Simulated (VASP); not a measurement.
# Mg: formation energy of Cr on the Mg site, part 2 of 4

Wanted: what Cr on the Mg site costs in Mg and how the lattice relaxes round it.

VASP 6.6.1, plane waves and PAW; the level of theory is named at each step.

So far. Step 2 (Relaxing the host crystal): The run ended after 5 ionic steps, 0.008 eV below its first step, once forces and stress met EDIFFG = -0.02.

## Step 3: The perfect supercell

Level of this step: PBEsol; plane waves and PAW (Mg) (VASP).

System of this step: Mg. It takes space group P6_3/mmc (No. 194, hexagonal). Conventional cell: a = 3.184 Å, b = 3.184 Å, c = 5.110 Å, α = 90.00°, β = 90.00°, γ = 120.00°. Nearest to Mg lie 12 Mg at 3.15 to 3.18 Å.

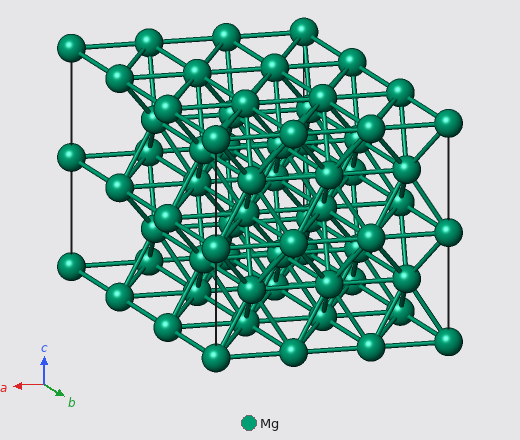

The cell of this step (magnesium teal). Some periodic images of atoms are drawn too.

The same cell, mesh and cutoff without the defect give the energy to subtract and, in a gapped host, the band edges to count from, so that most errors cancel.

Input file INCAR:

```
SYSTEM = Mg
PREC = Normal
ENCUT = 300
EDIFF = 1E-05
NELM = 120
ISMEAR = 1
SIGMA = 0.2
LREAL = Auto
ALGO = Fast
GGA = PS
LORBIT = 11
LWAVE = .FALSE.
LCHARG = .FALSE.
KPAR = 4
```

Input file POSCAR:

```
Mg
1.0
    9.5507405364      0.0000000000      0.0000000000
   -4.7753702682      8.2711839294      0.0000000000
    0.0000000000      0.0000000000     10.2209444728
Mg
36
Direct
    0.0000000000      0.0000000000      0.0000000000
    0.0000000000      0.0000000000      0.5000000000
    0.0000000000      0.3333333333      0.0000000000
    0.0000000000      0.3333333333      0.5000000000
    0.0000000000      0.6666666667      0.0000000000
    0.0000000000      0.6666666667      0.5000000000
    0.3333333333      0.0000000000      0.0000000000
    0.3333333333      0.0000000000      0.5000000000
    0.3333333333      0.3333333333      0.0000000000
    0.3333333333      0.3333333333      0.5000000000
    0.3333333333      0.6666666667      0.0000000000
    0.3333333333      0.6666666667      0.5000000000
    0.6666666667      0.0000000000      0.0000000000
    0.6666666667      0.0000000000      0.5000000000
    0.6666666667      0.3333333333      0.0000000000
    0.6666666667      0.3333333333      0.5000000000
    0.6666666667      0.6666666667      0.0000000000
    0.6666666667      0.6666666667      0.5000000000
    0.1111111111      0.2222222222      0.2500000000
    0.1111111111      0.2222222222      0.7500000000
    0.1111111111      0.5555555556      0.2500000000
    0.1111111111      0.5555555556      0.7500000000
    0.1111111111      0.8888888889      0.2500000000
    0.1111111111      0.8888888889      0.7500000000
    0.4444444444      0.2222222222      0.2500000000
    0.4444444444      0.2222222222      0.7500000000
    0.4444444444      0.5555555556      0.2500000000
    0.4444444444      0.5555555556      0.7500000000
    0.4444444444      0.8888888889      0.2500000000
    0.4444444444      0.8888888889      0.7500000000
    0.7777777778      0.2222222222      0.2500000000
    0.7777777778      0.2222222222      0.7500000000
    0.7777777778      0.5555555556      0.2500000000
    0.7777777778      0.5555555556      0.7500000000
    0.7777777778      0.8888888889      0.2500000000
    0.7777777778      0.8888888889      0.7500000000
```

Input file KPOINTS:

```
Automatic mesh
0
Gamma
4 4 4
0 0 0
```

PAW data sets: Mg (PBE family, release 64).

Started as:

```console
mpirun -np 4 vasp_std
```

Output:

```text
[banner, memory and clock lines left out]
running    4 mpi-ranks, on    1 nodes
 distrk:  each k-point on    1 cores,    4 groups
 distr:  one band on    1 cores,    1 groups

 POSCAR found type information on POSCAR Mg
 POSCAR found :  1 types and      36 ions
 [... a notice as in an earlier step ...]

 LDA part: xc-table for (Slater+PW92), standard interpolation
 POSCAR, INCAR and KPOINTS ok, starting setup
 FFT: planning ... GRIDC
 FFT: planning ... GRID_SOFT
 FFT: planning ... GRID
 WAVECAR not read
 entering main loop
       N       E                     dE             d eps       ncg     rms          rms(c)
DAV:   1     0.421206027244E+02    0.42121E+02   -0.15147E+04  1320   0.614E+02
DAV:   2    -0.562471793400E+02   -0.98368E+02   -0.91991E+02  1522   0.841E+01
DAV:   3    -0.622366914190E+02   -0.59895E+01   -0.56826E+01  1696   0.166E+01
DAV:   4    -0.623686229491E+02   -0.13193E+00   -0.13075E+00  1537   0.256E+00
DAV:   5    -0.623706285687E+02   -0.20056E-02   -0.20044E-02  1605   0.336E-01    0.410E+00
RMM:   6    -0.621835638083E+02    0.18706E+00   -0.85878E-03  1351   0.385E-01    0.261E+00
RMM:   7    -0.620121761500E+02    0.17139E+00   -0.37876E-02  1406   0.768E-01    0.124E-01
RMM:   8    -0.620122704428E+02   -0.94293E-04   -0.19600E-03  1481   0.186E-01    0.241E-02
RMM:   9    -0.620122756323E+02   -0.51896E-05   -0.17033E-04  1545   0.506E-02    0.366E-03
RMM:  10    -0.620122783372E+02   -0.27049E-05   -0.39520E-05  1255   0.193E-02
   1 F= -.62012278E+02 E0= -.62010833E+02  d E =-.433568E-02
```

Elapsed: 27 s, on 4 MPI ranks of Intel Xeon Platinum 8259CL at 2.50GHz (Skylake/Cascade Lake), shared host; peak memory 1.4 GiB; 1.7 min of CPU time.

From OUTCAR (step 3):

```text
  LATTYP: Found a hexagonal cell.
 ALAT       =     9.5507405364
 C/A-ratio  =     1.0701729812

 Found     12 irreducible k-points:

   k-points           NKPTS =     12   k-points in BZ     NKDIM =     12   number of bands    NBANDS=     55

   dimension x,y,z NGX =    40 NGY =   40 NGZ =   48
   dimension x,y,z NGXF=    80 NGYF=   80 NGZF=   96

   ENCUT  =  300.0 eV  22.05 Ry    4.70 a.u.  13.49 13.49 14.43*2*pi/ulx,y,z

   NELECT =      72.0000    total number of electrons

 E-fermi :   2.6431

 k-point     1 :       0.0000    0.0000    0.0000
  band No.  band energies     occupation
    ...
     25       2.0266      2.00012
     26       2.0746      2.00044
     27       2.0746      2.00044
     28       2.0746      2.00044
     29       2.0746      2.00044
     30       2.8829     -0.07070
     31       2.8829     -0.07070
     32       2.8829     -0.07071
     33       2.8829     -0.07071
     34       3.0611     -0.01181
    ...

 k-point     2 :       0.2500    0.0000    0.0000
  band No.  band energies     occupation
    ...
     31       2.1807      2.00515
     32       2.1810      2.00518
     33       2.1810      2.00518
     34       2.6837      0.66352
     35       2.6837      0.66352
     36       2.7398      0.27781
     37       3.0555     -0.01301
     38       3.0555     -0.01301
     39       3.1931     -0.00071
     40       3.1931     -0.00071
    ...

  Total        0.7766773      0.7766773     -0.9138053      0.0000000      0.0000000      0.0000000
  in kB        1.5411874      1.5411874     -1.8132952      0.0000000      0.0000000      0.0000000
  external PRESSURE =       0.4230266 kB  Pullay stress =       0.0000000 kB

  energy-cutoff  :      300.00
  volume of cell :      807.41
      direct lattice vectors                 reciprocal lattice vectors
     9.550740536  0.000000000  0.000000000     0.104703923  0.060450838  0.000000000
    -4.775370268  8.271183929  0.000000000     0.000000000  0.120901676  0.000000000
     0.000000000  0.000000000 10.220944473     0.000000000  0.000000000  0.097838316

 POSITION                                       TOTAL-FORCE (eV/Angst)
 -----------------------------------------------------------------------------------
      0.00000      0.00000      0.00000        -0.000000      0.000000      0.000000
      0.00000      0.00000      5.11047        -0.000000      0.000000      0.000000
     -1.59179      2.75706      0.00000        -0.000000      0.000000      0.000000
     -1.59179      2.75706      5.11047        -0.000000      0.000000     -0.000000
     -3.18358      5.51412      0.00000        -0.000000      0.000000      0.000000
     -3.18358      5.51412      5.11047        -0.000000      0.000000     -0.000000
      3.18358      0.00000      0.00000        -0.000000      0.000000     -0.000000
      3.18358      0.00000      5.11047        -0.000000      0.000000      0.000000
      1.59179      2.75706      0.00000        -0.000000     -0.000000     -0.000000
      1.59179      2.75706      5.11047        -0.000000      0.000000      0.000000
     -0.00000      5.51412      0.00000        -0.000000      0.000000     -0.000000
     -0.00000      5.51412      5.11047        -0.000000      0.000000     -0.000000
      6.36716      0.00000      0.00000        -0.000000      0.000000      0.000000
      6.36716      0.00000      5.11047        -0.000000      0.000000     -0.000000
      4.77537      2.75706      0.00000        -0.000000      0.000000      0.000000
      4.77537      2.75706      5.11047        -0.000000     -0.000000     -0.000000
      3.18358      5.51412      0.00000        -0.000000      0.000000      0.000000
      3.18358      5.51412      5.11047        -0.000000     -0.000000     -0.000000
      0.00000      1.83804      2.55524         0.000000     -0.000000      0.000000
      0.00000      1.83804      7.66571         0.000000     -0.000000     -0.000000
     -1.59179      4.59510      2.55524         0.000000      0.000000     -0.000000
     -1.59179      4.59510      7.66571         0.000000      0.000000      0.000000
     -3.18358      7.35216      2.55524         0.000000     -0.000000     -0.000000
     -3.18358      7.35216      7.66571         0.000000      0.000000     -0.000000
      3.18358      1.83804      2.55524         0.000000      0.000000      0.000000
      3.18358      1.83804      7.66571         0.000000     -0.000000      0.000000
      1.59179      4.59510      2.55524         0.000000     -0.000000     -0.000000
      1.59179      4.59510      7.66571         0.000000     -0.000000      0.000000
     -0.00000      7.35216      2.55524         0.000000     -0.000000      0.000000
     -0.00000      7.35216      7.66571         0.000000     -0.000000     -0.000000
      6.36716      1.83804      2.55524         0.000000     -0.000000     -0.000000
      6.36716      1.83804      7.66571         0.000000     -0.000000      0.000000
      4.77537      4.59510      2.55524         0.000000     -0.000000     -0.000000
      4.77537      4.59510      7.66571         0.000000      0.000000      0.000000
      3.18358      7.35216      2.55524         0.000000     -0.000000     -0.000000
      3.18358      7.35216      7.66571         0.000000     -0.000000     -0.000000
 -----------------------------------------------------------------------------------
    total drift:                               -0.000000      0.000000      0.000000

  FREE ENERGIE OF THE ION-ELECTRON SYSTEM (eV)
  ---------------------------------------------------
  free  energy   TOTEN  =       -62.0122783372 eV

  energy  without entropy=      -62.0079426601  energy(sigma->0) =      -62.01083311

 total charge
# of ion       s       p       d       tot
------------------------------------------
    1        0.208   0.132   0.012   0.352
    2        0.208   0.132   0.012   0.352
    3        0.208   0.132   0.012   0.352
    4        0.208   0.132   0.012   0.352
    5        0.208   0.132   0.012   0.352
    6        0.208   0.132   0.012   0.352
    7        0.208   0.132   0.012   0.352
    8        0.208   0.132   0.012   0.352
    9        0.208   0.132   0.012   0.352
   10        0.208   0.132   0.012   0.352
   11        0.208   0.132   0.012   0.352
   12        0.208   0.132   0.012   0.352
   13        0.208   0.132   0.012   0.352
   14        0.208   0.132   0.012   0.352
   15        0.208   0.132   0.012   0.352
   16        0.208   0.132   0.012   0.352
   17        0.208   0.132   0.012   0.352
   18        0.208   0.132   0.012   0.352
   19        0.208   0.132   0.012   0.352
   20        0.208   0.132   0.012   0.352
   21        0.208   0.132   0.012   0.352
   22        0.208   0.132   0.012   0.352
   23        0.208   0.132   0.012   0.352
   24        0.208   0.132   0.012   0.352
   25        0.208   0.132   0.012   0.352
   26        0.208   0.132   0.012   0.352
   27        0.208   0.132   0.012   0.352
   28        0.208   0.132   0.012   0.352
   29        0.208   0.132   0.012   0.352
   30        0.208   0.132   0.012   0.352
   31        0.208   0.132   0.012   0.352
   32        0.208   0.132   0.012   0.352
   33        0.208   0.132   0.012   0.352
   34        0.208   0.132   0.012   0.352
   35        0.208   0.132   0.012   0.352
   36        0.208   0.132   0.012   0.352
--------------------------------------------------
tot          7.492   4.739   0.427  12.658

[... 2 parts as in an earlier step ...]

[... 7 further parts left out ...]
```

This step gave:

* electronic steps: 10
* electrons: 72
* free energy (TOTEN): -62.0123 eV
* energy at zero smearing: -62.0108 eV
* Fermi energy: 2.643 eV

The host is treated as a metal, as its relaxation found a gap under 0.3 eV or none, and only the neutral defect is run.

[end of part 2 of 4]

[Lines on the potential files, build, host, timing and source positions are cut from VASP's logs without a mark.]

[Logs are printed without paths, hosts, clocks, repeated set-up lines and the standing remarks that a program may print on its own settings, such as how far it seeks lower states.]

[Hosts, paths, dates, database ids (printed as entryN), source tags and the programs' standing remarks are cut or masked in the printed files.]

[Runs that stopped without an error message from VASP are left out.]

[In band tables of VASP the shares of atoms and orbitals are scaled to a sum of 1 inside the atoms' spheres.]
